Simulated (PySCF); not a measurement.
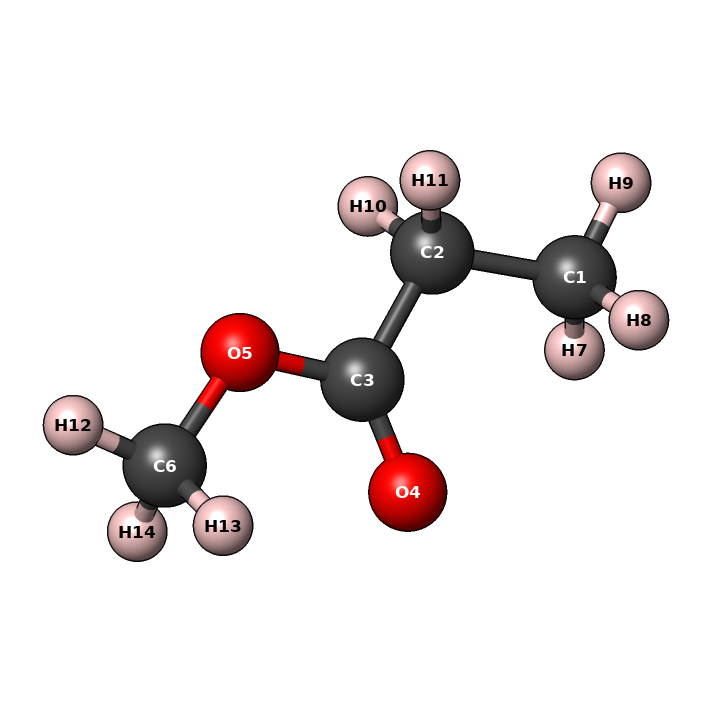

Every bond is drawn as one stick. The computed structure is the end point of a PBE0-D3(BJ)/def2-SVP optimisation. No frequency run is at hand to confirm it as a minimum. Level of theory: PBE0/pcSseg-1 (PySCF 2.14.0).

### Which bond has the highest Mayer bond order?

C3–O4, 1.95, at a length of 1.203 Å.

List the Mayer bond orders of C1–C2, C1–H7, C1–H8, C1–H9, C2–C3, C2–H10, C2–H11, C3–O4, C3–O5, O5–C6, C6–H12, C6–H13, C6–H14. Atoms whose distances differ by more than 0.02 Å in this geometry are listed apart.

| bond | Mayer order | length (Å) |
| --- | --- | --- |
| C1–C2 | 1.06 | 1.515 |
| C1–H7 | 0.96 | 1.099 |
| C1–H8 | 0.96 | 1.100 |
| C1–H9 | 0.96 | 1.099 |
| C2–C3 | 0.96 | 1.506 |
| C2–H10 | 0.93 | 1.104 |
| C2–H11 | 0.93 | 1.102 |
| C3–O4 | 1.95 | 1.203 |
| C3–O5 | 1.09 | 1.340 |
| O5–C6 | 0.88 | 1.416 |
| C6–H12 | 0.97 | 1.096 |
| C6–H13 | 0.96 | 1.100 |
| C6–H14 | 0.96 | 1.101 |

Timing: the PBE0/pcSseg-1 NMR shielding run behind this (14 atoms in its input) took 11 s of wall time on one thread (processor not recorded).
